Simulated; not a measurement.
## Simulated STM of Pt(110)-(2x1)-Fe surface alloy

Wanted: filled- and empty-state images of Pt(110)-(2x1)-Fe surface alloy.

Calculated with an electronic-structure code; plane-wave DFT, LDA, built-in PAW, in the first sound run; inputs show where later runs differ.

## (1) Set-up

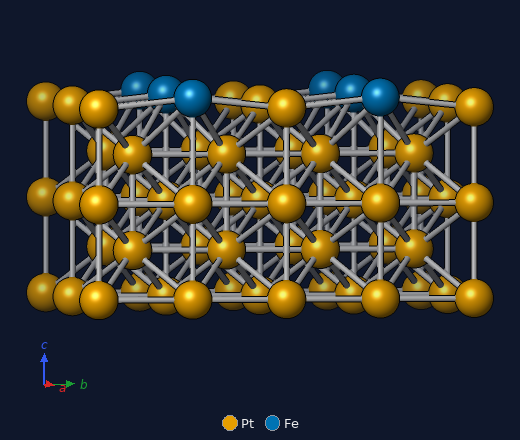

Start, viewed from the side, with the c axis up; platinum orange, iron blue. 2×2×1 cells are drawn. Some periodic images of atoms are drawn too.

The cell holds 10 atoms: 9 Pt and 1 Fe. Cell: a = 3.920 Å, b = 5.544 Å, c = 22.844 Å, α = 90.0°, β = 90.0°, γ = 90.0°. Vacuum lies along c.

## (2) Relaxing the slab

The structure is relaxed first, because levels and dipoles at a surface follow the positions of the outer atoms.

The input, input.yaml:

```yaml
crystal:
  lattice:
    - [3.92, 0.0, 0.0]
    - [0.0, 5.5437171645, 0.0]
    - [0.0, 0.0, 22.8437171645]
  atoms:
    - { symbol: Pt, position: [0.0, 0.0, 0.3720935581] }
    - { symbol: Pt, position: [0.0, 0.5, 0.3720935581] }
    - { symbol: Pt, position: [0.5, 0.25, 0.4327636006] }
    - { symbol: Pt, position: [0.5, 0.75, 0.4327636006] }
    - { symbol: Pt, position: [0.0, 0.0, 0.4934336431] }
    - { symbol: Pt, position: [0.0, 0.5, 0.4934336431] }
    - { symbol: Pt, position: [0.5, 0.25, 0.5541036856] }
    - { symbol: Pt, position: [0.5, 0.75, 0.5541036856] }
    - { symbol: Pt, position: [0.0, 0.0, 0.6147737281] }
    - { symbol: Fe, position: [0.0, 0.5, 0.6279064419], spin: 3.0 }
magnetization:
  spin_polarized: true
kpoints:
  mp_grid: { grid: [7, 5, 1] }
hamiltonian:
  xc: lda
scf:
  occupations: { method: fermi_dirac, width: 0.1 }
  convergence: { dr2_threshold: 1.0e-08 }
efield:
  axis: 3
  dipole_correction: true
  ramp_position: 0.97
  ramp_width: 0.06
relax:
  f_tol: 0.015
  max_steps: 90
  constraints: [{ sites: [0, 1, 2, 3] }]
output:
  write_potential: true
  write_density: true
  volumetric_format: npy
```

Started as:

```sh
> dft run input.yaml --threads 4 --pin off --max-ram 6144MiB --backend cpu --events-out ev --progress --plain --runs-dir out
```

Numbers of over 12 decimals in the logs are rounded to 6 here.

The log of the run:

```text
Engine: dft, aarch64-unknown-linux-gnu
Pseudopotentials: kind: paw
Pseudopotential: Pt, paw, valence charge 18, recommended cutoff 420 eV (normal), Pt.paw
Pseudopotential: Fe, paw, valence charge 16, recommended cutoff 420 eV (normal), Fe.paw
Functional definition: SPW92
  exchange = slater_x
  correlation = pw_c
Crystal: 10 atoms, lattice volume = 496.425 Å³
Basis set: ecut = 420 eV, 9743 PW (Γ)
Bands: 109, of which v1, the nominal top of the filled ones, is band 89 counted from 1 (88 counted from 0)
Symmetry: 4 space group operations
k-points: 12 of 35
Non-local potential: Pt, projectors of the file, l = 0: 3, l = 1: 2, l = 2: 2, l = 3: 1
Non-local potential: Fe, projectors of the file, l = 0: 3, l = 1: 2, l = 2: 3, l = 3: 1
PAW form: soft (Blöchl's): semilocal exchange-correlation on the pseudo side does not see the compensation charge
PAW frozen core: Pt, regenerated for the run's functional, and the local potential with it (the file was generated under x = pbe(κ = 0.804, μ = 0.219515), c = pbe(β = 0.066725))
PAW frozen core: Fe, regenerated for the run's functional, and the local potential with it (the file was generated under x = pbe(κ = 0.804, μ = 0.219515), c = pbe(β = 0.066725))
PAW one-centre angular grid: Pt, 590 points (default); XC on 64 Gauss nodes
PAW one-centre angular grid: Fe, 590 points (default); XC on 64 Gauss nodes
Initial density: superposition of atomic densities (neutral atoms: chi_scale 0, normalization atom)
Starting moments: Σ|m| = 3 μB on 1 of 10 sites
Initial wavefunctions: pseudopotential atomic-orbital guess
Functional: x = slater, c = lda
SCF iter   1: F=—  HF=-114620.588698 eV  |F-HF|=—  |Δ(HF+E_count)|=         —  Δρ=2.95e-2 (↑2.95e-2 ↓2.88e-2)  dr2=2.12e1  dr2_m=2.73e-1  M=3.573 μB ∫|m|=3.695 μB  β_m=1.00  ethr=3.10e-3  p=-0.000 e·Å  D=-2.68e-6 V/Å  ΔV_dip=0.00 eV  dr2_dipole=2.22e-1  V_vac-E_F(+/−)=5.07/5.07 eV  ⟨swp⟩=7.8  Hψ=11223  notcnv=0  defer=50
Mixer restart at iter 1: flushing history
efield: sawtooth ramp at fractional position 0.9700 (set: `efield.ramp_position`, or a place that a band, a saddle search or an elastic batch's reference lends), width 0.0600; the density the first Hamiltonian is built on has a dipole p = -0.000 e·Å; the dipole correction subtracts the counter field D = -2.68e-6 V/Å, which shifts the + side's vacuum level by +0.00 eV against the − side's; the planar-averaged density in the ramp window peaks in size at 5.3e-6 e/Å³
preconditioner: auto → LDOS  [metal: Δε(μ)=0.013 eV  Ē_g=6.567 eV  σ=0.100 eV  W_gap=0.03  n_scr=110 (ndim 8)  ℏωp=16.5 eV  f_vac=0.614  D(μ)=16.88/eV (n_scr^D=136)]
spin=Collinear: LDOS preconditioning applied to the charge; magnetization (m = ρ↑ − ρ↓) channel mixes plain (no charge-response kernel on spin).
SCF iter   2: F=—  HF=-114617.618816 eV  |F-HF|=—  |Δ(HF+E_count)|=    2.97e0  Δρ=1.47e-2 (↑1.47e-2 ↓1.46e-2)  dr2=6.59e0  dr2_m=2.80e-2  M=3.835 μB ∫|m|=3.966 μB  β_m=0.42  ethr=3.10e-3  p=0.028 e·Å  D=1.03e-2 V/Å  ΔV_dip=-0.24 eV  dr2_dipole=2.46e-2  V_vac-E_F(+/−)=5.02/5.26 eV  ⟨swp⟩=2.0  Hψ=4540  notcnv=0  defer=100
density mixer auto → msr1: a metal under ldos (density of states about μ 2.44 of a free-electron gas's, 110 screened modes)
SCF iter   3: F=—  HF=-114617.056125 eV  |F-HF|=—  |Δ(HF+E_count)|=   5.63e-1  Δρ=4.77e-3 (↑4.74e-3 ↓4.77e-3)  dr2=7.77e-1  dr2_m=7.50e-3  M=4.138 μB ∫|m|=4.272 μB  β_m=0.56  ethr=3.10e-3  p=0.072 e·Å  D=2.64e-2 V/Å  ΔV_dip=-0.60 eV  dr2_dipole=3.51e-2  V_vac-E_F(+/−)=4.96/5.57 eV  ⟨swp⟩=2.0  Hψ=4022  notcnv=0  defer=100
SCF iter   4: F=—  HF=-114617.109088 eV  |F-HF|=—  |Δ(HF+E_count)|=   5.30e-2  Δρ=2.02e-3 (↑1.92e-3 ↓2.02e-3)  dr2=2.37e-1  dr2_m=1.37e-3  M=4.215 μB ∫|m|=4.335 μB  β_m=0.63  ethr=4.36e-4  p=0.097 e·Å  D=3.53e-2 V/Å  ΔV_dip=-0.81 eV  dr2_dipole=1.99e-2  V_vac-E_F(+/−)=4.85/5.65 eV  ⟨swp⟩=2.0  Hψ=3567  notcnv=0  defer=116
SCF iter   5: F=—  HF=-114617.098445 eV  |F-HF|=—  |Δ(HF+E_count)|=         —  Δρ=1.10e-3 (↑8.02e-4 ↓1.10e-3)  dr2=2.27e-2  dr2_m=1.24e-3  M=4.226 μB ∫|m|=4.337 μB  β_m=0.63  ethr=1.33e-4  p=0.118 e·Å  D=4.29e-2 V/Å  ΔV_dip=-0.98 eV  dr2_dipole=4.45e-4  V_vac-E_F(+/−)=4.78/5.76 eV  ⟨swp⟩=2.0  Hψ=3692  notcnv=0  defer=125
SCF iter   6: F=—  HF=-114617.097485 eV  |F-HF|=—  |Δ(HF+E_count)|=   9.60e-4  Δρ=4.01e-4 (↑3.75e-4 ↓4.01e-4)  dr2=9.31e-3  dr2_m=1.04e-4  M=4.248 μB ∫|m|=4.356 μB  β_m=0.70  ethr=1.27e-5  p=0.120 e·Å  D=4.38e-2 V/Å  ΔV_dip=-1.00 eV  dr2_dipole=3.52e-5  V_vac-E_F(+/−)=4.76/5.76 eV  ⟨swp⟩=1.9  Hψ=3434  notcnv=0  defer=124
SCF iter   7: F=—  HF=-114617.097669 eV  |F-HF|=—  |Δ(HF+E_count)|=   1.84e-4  Δρ=2.69e-4 (↑2.44e-4 ↓2.69e-4)  dr2=2.30e-3  dr2_m=2.36e-5  M=4.264 μB ∫|m|=4.371 μB  β_m=0.64  ethr=5.23e-6  p=0.123 e·Å  D=4.47e-2 V/Å  ΔV_dip=-1.02 eV  dr2_dipole=9.40e-6  V_vac-E_F(+/−)=4.75/5.77 eV  ⟨swp⟩=1.7  Hψ=2797  notcnv=0  defer=125
SCF iter   8: F=—  HF=-114617.097556 eV  |F-HF|=—  |Δ(HF+E_count)|=   1.13e-4  Δρ=1.02e-4 (↑1.02e-4 ↓8.21e-5)  dr2=2.57e-4  dr2_m=1.26e-5  M=4.280 μB ∫|m|=4.386 μB  β_m=0.81  ethr=1.29e-6  p=0.124 e·Å  D=4.51e-2 V/Å  ΔV_dip=-1.03 eV  dr2_dipole=1.19e-6  V_vac-E_F(+/−)=4.74/5.78 eV  ⟨swp⟩=2.0  Hψ=3202  notcnv=0  defer=126
SCF iter   9: F=—  HF=-114617.097585 eV  |F-HF|=—  |Δ(HF+E_count)|=   2.90e-5  Δρ=8.16e-5 (↑3.48e-5 ↓8.16e-5)  dr2=1.22e-4  dr2_m=7.79e-6  M=4.291 μB ∫|m|=4.397 μB  β_m=0.70  ethr=1.45e-7  p=0.124 e·Å  D=4.51e-2 V/Å  ΔV_dip=-1.03 eV  dr2_dipole=2.14e-5  V_vac-E_F(+/−)=4.74/5.78 eV  ⟨swp⟩=2.0  Hψ=3688  notcnv=0  defer=126
SCF iter  10: F=—  HF=-114617.097585 eV  |F-HF|=—  |Δ(HF+E_count)|=   1.48e-7  Δρ=3.89e-5 (↑2.92e-5 ↓3.89e-5)  dr2=5.08e-5  dr2_m=1.22e-6  M=4.293 μB ∫|m|=4.399 μB  β_m=0.76  ethr=6.87e-8  p=0.124 e·Å  D=4.51e-2 V/Å  ΔV_dip=-1.03 eV  dr2_dipole=5.59e-6  V_vac-E_F(+/−)=4.74/5.78 eV  ⟨swp⟩=1.1  Hψ=2669  notcnv=0  defer=126
SCF iter  11: F=—  HF=-114617.097586 eV  |F-HF|=—  |Δ(HF+E_count)|=   6.67e-7  Δρ=3.45e-5 (↑7.74e-6 ↓3.45e-5)  dr2=1.64e-5  dr2_m=1.04e-6  M=4.294 μB ∫|m|=4.400 μB  β_m=0.68  ethr=2.85e-8  p=0.124 e·Å  D=4.51e-2 V/Å  ΔV_dip=-1.03 eV  dr2_dipole=2.59e-6  V_vac-E_F(+/−)=4.74/5.77 eV  ⟨swp⟩=2.0  Hψ=3347  notcnv=0  defer=126
SCF iter  12: F=—  HF=-114617.097586 eV  |F-HF|=—  |Δ(HF+E_count)|=   1.14e-8  Δρ=1.74e-5 (↑4.67e-6 ↓1.74e-5)  dr2=3.88e-6  dr2_m=2.81e-7  M=4.295 μB ∫|m|=4.401 μB  β_m=0.84  ethr=9.24e-9  p=0.124 e·Å  D=4.51e-2 V/Å  ΔV_dip=-1.03 eV  dr2_dipole=6.31e-7  V_vac-E_F(+/−)=4.75/5.77 eV  ⟨swp⟩=1.2  Hψ=2799  notcnv=0  defer=126
[...]
preconditioner: auto → LDOS  [metal: Δε(μ)=0.014 eV  Ē_g=6.952 eV  σ=0.100 eV  W_gap=0.03  n_scr=78 (ndim 8)  ℏωp=16.5 eV  f_vac=0.635  D(μ)=15.08/eV (n_scr^D=118)]
spin=Collinear: LDOS preconditioning applied to the charge; magnetization (m = ρ↑ − ρ↓) channel mixes plain (no charge-response kernel on spin).
SCF iter   2: F=—  HF=-114618.670652 eV  |F-HF|=—  |Δ(HF+E_count)|=   7.65e-4  Δρ=2.76e-5 (↑2.76e-5 ↓2.74e-5)  dr2=9.00e-6  dr2_m=2.35e-8  M=4.395 μB ∫|m|=4.531 μB  β_m=0.39  ethr=1.08e-8  p=0.067 e·Å  D=2.45e-2 V/Å  ΔV_dip=-0.56 eV  dr2_dipole=2.47e-7  V_vac-E_F(+/−)=4.99/5.55 eV  ⟨swp⟩=2.0  Hψ=4077  notcnv=0  defer=121
density mixer auto → msr1: a metal under ldos (density of states about μ 2.21 of a free-electron gas's, 110 screened modes)
SCF iter   3: F=—  HF=-114618.670650 eV  |F-HF|=—  |Δ(HF+E_count)|=   1.85e-6  Δρ=1.71e-5 (↑1.71e-5 ↓1.28e-5)  dr2=2.39e-6  dr2_m=4.95e-7  M=4.396 μB ∫|m|=4.531 μB  β_m=0.70  ethr=5.06e-9  p=0.067 e·Å  D=2.45e-2 V/Å  ΔV_dip=-0.56 eV  dr2_dipole=1.59e-7  V_vac-E_F(+/−)=4.99/5.55 eV  ⟨swp⟩=1.1  Hψ=2618  notcnv=0  defer=121
SCF iter   4: F=—  HF=-114618.670651 eV  |F-HF|=—  |Δ(HF+E_count)|=   6.19e-7  Δρ=3.81e-6 (↑3.07e-6 ↓3.81e-6)  dr2=3.03e-7  dr2_m=6.37e-9  M=4.396 μB ∫|m|=4.531 μB  β_m=0.67  ethr=1.35e-9  p=0.067 e·Å  D=2.45e-2 V/Å  ΔV_dip=-0.56 eV  dr2_dipole=1.39e-8  V_vac-E_F(+/−)=5.00/5.55 eV  ⟨swp⟩=2.3  Hψ=4520  notcnv=0  defer=121
SCF iter   5: F=—  HF=-114618.670651 eV  |F-HF|=—  |Δ(HF+E_count)|=   1.48e-7  Δρ=2.53e-6 (↑2.53e-6 ↓1.68e-6)  dr2=1.52e-7  dr2_m=5.83e-9  M=4.396 μB ∫|m|=4.531 μB  β_m=0.59  ethr=1.70e-10  p=0.067 e·Å  D=2.45e-2 V/Å  ΔV_dip=-0.56 eV  dr2_dipole=1.36e-8  V_vac-E_F(+/−)=5.00/5.55 eV  ⟨swp⟩=2.1  Hψ=4548  notcnv=0  defer=121
SCF iter   6: F=—  HF=-114618.670651 eV  |F-HF|=—  |Δ(HF+E_count)|=   5.80e-8  Δρ=1.28e-6 (↑1.28e-6 ↓1.20e-6)  dr2=5.17e-8  dr2_m=1.60e-9  M=4.396 μB ∫|m|=4.531 μB  β_m=0.52  ethr=8.53e-11  p=0.067 e·Å  D=2.45e-2 V/Å  ΔV_dip=-0.56 eV  dr2_dipole=2.65e-9  V_vac-E_F(+/−)=5.00/5.55 eV  ⟨swp⟩=2.0  Hψ=3648  notcnv=0  defer=120
SCF iter   7: F=—  HF=-114618.670651 eV  |F-HF|=—  |Δ(HF+E_count)|=   1.85e-8  Δρ=7.23e-7 (↑7.23e-7 ↓6.01e-7)  dr2=1.17e-8  dr2_m=2.82e-10  M=4.396 μB ∫|m|=4.531 μB  β_m=0.72  ethr=2.91e-11  p=0.067 e·Å  D=2.45e-2 V/Å  ΔV_dip=-0.56 eV  dr2_dipole=2.81e-12  V_vac-E_F(+/−)=5.00/5.55 eV  ⟨swp⟩=1.5  Hψ=2964  notcnv=0  defer=120
SCF iter   8: F=—  HF=-114618.670651 eV  |F-HF|=—  |Δ(HF+E_count)|=   5.36e-9  Δρ=2.86e-7 (↑2.32e-7 ↓2.86e-7)  dr2=2.02e-9  dr2_m=6.10e-11  M=4.396 μB ∫|m|=4.531 μB  β_m=0.69  ethr=6.60e-12  p=0.067 e·Å  D=2.45e-2 V/Å  ΔV_dip=-0.56 eV  dr2_dipole=1.94e-11  V_vac-E_F(+/−)=5.00/5.55 eV  ⟨swp⟩=2.0  Hψ=3731  notcnv=0  defer=120
SCF iter   9: F=-114618.670651 eV  HF=-114618.670651 eV  |F-HF|=7.28e-11  |Δ(HF+E_count)|=   2.20e-9  Δρ=1.37e-7 (↑1.23e-7 ↓1.37e-7)  dr2=3.98e-10  dr2_m=3.86e-11  M=4.396 μB ∫|m|=4.531 μB  ethr=1.14e-12  p=0.067 e·Å  D=2.45e-2 V/Å  ΔV_dip=-0.56 eV  dr2_dipole=5.65e-12  V_vac-E_F(+/−)=5.00/5.55 eV  ⟨swp⟩=6.1  Hψ=14817  notcnv=0
SCF 7 converged in 9 iterations: F = -114618.670651 eV  dr2 = 3.98e-10
relax step   7: F+E_penalty+E_count = -114618.67065132 eV  Δ(F+E_penalty+E_count) = -4.336e-5 eV  max|allowed force component| = 1.480e-3 eV/Å  Δτ_max = 0.0015 Å  (9 SCF iters, accepted)
NSCF: frozen V_eff on 12 k-points
the band table was solved once a step of the walk had ended and its energy, with any forces and stress, was formed, with the checks that follow a solve (12810 applications of the Hamiltonian). They found nothing against the state; the energy, forces and stress were not computed again (output.eigenvalues in the input reference)
WARN: The output density's exchange-correlation potential varies sharply where the density is thin. Do not read a vacuum level from v_tot or v_xc, or from such a field of the output density. On a cell that repeats whose density bears no net charge and no dipole along the vacuum's axis use v_es (v_loc + v_h of the components); under efield.dipole_correction with no amplitude use v_es + v_field, which holds any externa [...]
SCF converged after 9 iterations
Magnetization: 4.3958 μB (91.1979 up, 86.8021 down)
Absolute magnetization: 4.5321 μB (∫|ρ↑−ρ↓|, with the PAW one-centre terms)
Spin contamination: 0.7120 ħ² per cell (⟨S²⟩ above its minimum at these occupations)
Per-site moments (μB) at R_I (Å): [(0.030714, 1.096171), (0.028053, 1.127041), (0.034952, 1.120528), (0.034952, 1.120528), (0.044269, 1.076249), (0.200159, 1.014008), (0.239441, 1.052336), (0.239441, 1.052336), (0.207901, 1.076249), (3.138717, 1.014008)]
Free energy (F): -114618.670651 eV
Harris-Foulkes:  -114618.670651 eV  (|F-HF|=7.28e-11)
Internal energy: -114618.185494 eV  (E = F + TS)
E sigma→0 (E₀):  -114618.428073 eV
Entropy (-TS):   -0.485157 eV (-48.516 meV/atom)
Fermi energy:    3.014778 eV
Dipole field:    D = 0.024455 V/Å  (p = 0.067091 e·Å, saw-weighted, corrected)
Work function:   Φ+ = 4.9952 eV   Φ− = 5.5538 eV
Levels:          The Fermi level and band energies are counted from a zero that moves with the ramp; work functions are not
--- Per-component energies (eV) ---
  E_band       = -4880.108297
  E_kinetic    = 6084.176929
  E_local      = -269080.517851  (includes V_loc(G=0)·N_el)
  E_nonlocal   = 2095.036578
  E_hartree    = 130921.410596
  E_xc         = -2450.162674
  E_vxc        = -2862.539871  (∫ρ·V_xc dr)
  E_paw        = -83909.108202  (= ΣΔE_a)
  E_vpaw       = -2960.114643  (= ΣTr[D̂ρ^β])
  E_aug_tail   = 0.002422  (compensation charges beyond the density's cutoff)
  E_efield     = 0.000820  (sawtooth field / dipole correction)
  E_vefield    = 1.025589  (∫n·V_field dr)
  E_ewald      = 101716.399526
  E_core_change = 4.576361  (= ΣΔE_core)
  E_smearing   = -0.485157  (= −TS)
  E_closure    = 0.000000  (closes the sum)
  Σ components = -114618.670651   (vs F -114618.670651, Δ=0.00e0)
--- Forces (eV/Å), atoms counted from 1 ---
  atom   1  Pt    -0.00000000    -0.00000000     1.17103626
  atom   2  Pt    -0.00000000    -0.00000000     1.11469187
  atom   3  Pt     0.00000000     0.15020167    -1.14234584
  atom   4  Pt     0.00000000    -0.15020167    -1.14234584
  atom   5  Pt     0.00000000     0.00000000    -0.00087419
  atom   6  Pt     0.00000000     0.00000000    -0.00032492
  atom   7  Pt    -0.00000000    -0.00055348    -0.00023111
  atom   8  Pt     0.00000000     0.00055348    -0.00023111
  atom   9  Pt     0.00000000     0.00000000    -0.00071384
  atom  10  Fe    -0.00000000    -0.00000000     0.00148017
  max |Σ_I F_I| component: 1.41e-4 eV/Å
--- Band table (eV; the first three rows and the last of 24) ---
  k-point 0 ↑: bands = [... 85 lower, 2.5877, 2.7611, 2.8742, 2.8773, 3.0011, 3.0529, 3.3544, 3.5180, ... 16 higher]
  k-point 1 ↑: bands = [... 85 lower, 2.4454, 2.5525, 2.8077, 2.9082, 2.9652, 3.0240, 3.1277, 3.1289, ... 16 higher]
  k-point 2 ↑: bands = [... 85 lower, 2.2847, 2.3014, 2.3773, 2.4745, 2.6808, 2.8023, 3.1056, 3.1755, ... 16 higher]
  k-point 11 ↓: bands = [... 85 lower, 2.4962, 2.7221, 2.8960, 3.0372, 3.3894, 3.5252, 3.6476, 3.9056, ... 16 higher]
--- Relaxed structure (7 steps of the walk, 7 accepted, 0 SCFs on fresh bases) ---
  F+E_penalty+E_count = -114618.67065132 eV   max|allowed force component| = 1.480e-3 eV/Å
  atoms:
    - { symbol: Pt, position: [0.0, 0.0, 0.372094] }
    - { symbol: Pt, position: [0.0, 0.500000, 0.372094] }
    - { symbol: Pt, position: [0.5, 0.250000, 0.432764] }
    - { symbol: Pt, position: [0.5, 0.75, 0.432764] }
    - { symbol: Pt, position: [1.6210549731092201e-18, 0, 0.488423] }
    - { symbol: Pt, position: [5.613153732521804e-19, 0.500000, 0.491698] }
    - { symbol: Pt, position: [0.5, 0.257543, 0.558713] }
    - { symbol: Pt, position: [0.5, 0.742457, 0.558713] }
    - { symbol: Pt, position: [3.926058186955395e-18, 0, 0.602637] }
    - { symbol: Fe, position: [9.251319947106656e-18, 0.500000, 0.599308] }
```

Run time: 6.5 min. Hardware: 4 threads of Arm Neoverse V1, shared host; peak memory 1.8 GiB.

The steps of the relaxation:

| step | energy less that of the first step (eV) | largest force component (eV/Å) |
| --- | --- | --- |
| 1 | 0.0000 | 2.6133 |
| 2 | -0.8433 | 2.3472 |
| 3 | -1.3390 | 1.3926 |
| 4 | -1.5517 | 0.3074 |
| 5 | -1.5723 | 0.0701 |
| 6 | -1.5730 | 0.0279 |
| 7 | -1.5731 | 0.0015 |

Forces are held to the 4 operations that the run works with; a distortion that breaks them can't arise in this run.

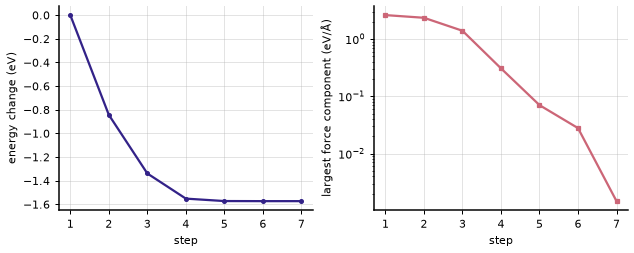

Energy and largest force along the relaxation.

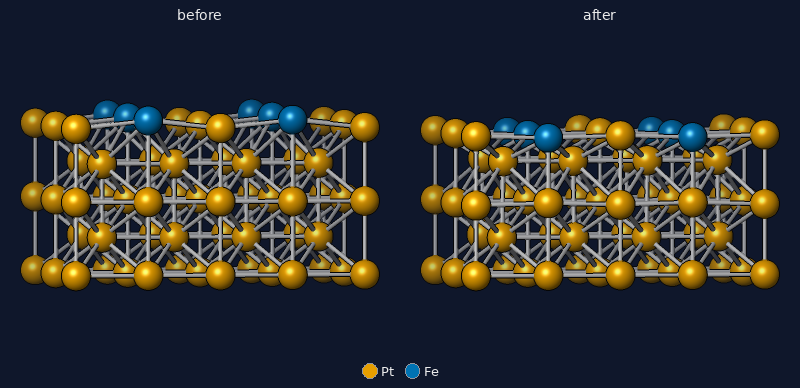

The structure before and after the relaxation, drawn at the same scale.

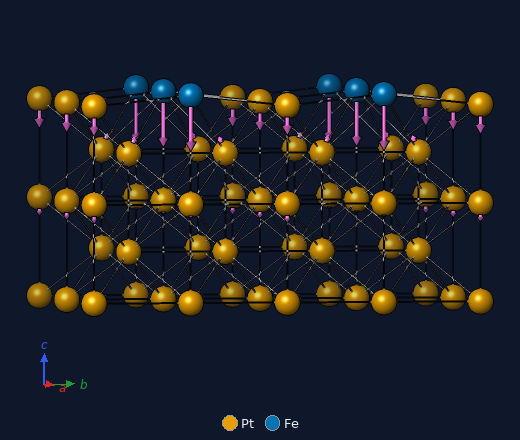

Displacements in the relaxation, exaggerated; the longest in the cell stands for 0.65 Å. 2×2×1 cells are drawn. Some periodic images of atoms are drawn too.

The atoms that moved most (Å):

| atom | dx | dy | dz | length |
| --- | --- | --- | --- | --- |
| Fe10 | 0.000 | 0.000 | -0.653 | 0.653 |
| Pt9 | 0.000 | 0.000 | -0.277 | 0.277 |
| Pt5 | 0.000 | 0.000 | -0.114 | 0.114 |
| Pt7 | 0.000 | 0.042 | 0.105 | 0.113 |
| Pt8 | 0.000 | -0.042 | 0.105 | 0.113 |
| Pt6 | 0.000 | 0.000 | -0.040 | 0.040 |

Numbers from this step:

```yaml
energy_at_zero_smearing: -114618.4281 eV
total_moment: 4.396 μB
work_function_upper_face: 4.995 eV
work_function_lower_face: 5.554 eV
dipole_along_the_normal: 0.06709 e·Å
step_between_the_vacuum_levels: -0.5587 eV
```

Site moment by atom:

| atom | site moment (μB) |
| --- | --- |
| Pt1 | 0.03 |
| Pt2 | 0.03 |
| Pt3 | 0.03 |
| Pt4 | 0.03 |
| Pt5 | 0.04 |
| Pt6 | 0.20 |
| Pt7 | 0.24 |
| Pt8 | 0.24 |
| Pt9 | 0.21 |
| Fe10 | 3.14 |

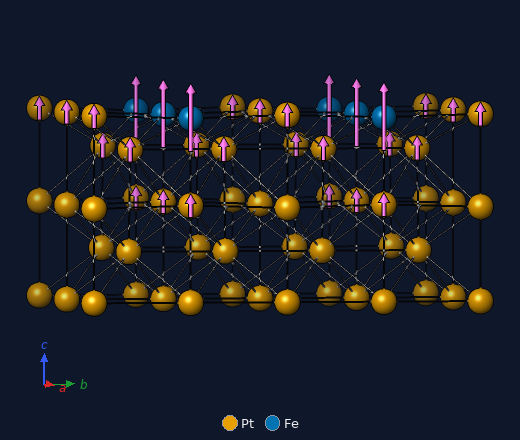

Site moment as arrows, the longest 3.14 μB. Up and down stand for the sign. Arrows give size and sign along the axis of quantisation, drawn up and down the page. Each arrow also spans its atom, so small moments look longer than they are. 2×2×1 cells are drawn. Some periodic images of atoms are drawn too.

The relaxation took 7 steps and lowered the energy by 1.6 eV; the largest force on the free atoms ends at 0.0015 eV/Å.

The work function of the upper face is 5.00 eV.

(Continued in part 2 of 3.)

[Logs are printed without paths, hosts, clocks, repeated set-up lines and the standing remarks that a program may print on its own settings, such as how far it seeks lower states.]

[Hosts, paths, dates, database ids (printed as entryN), source tags and the programs' standing remarks are cut or masked in the printed files.]
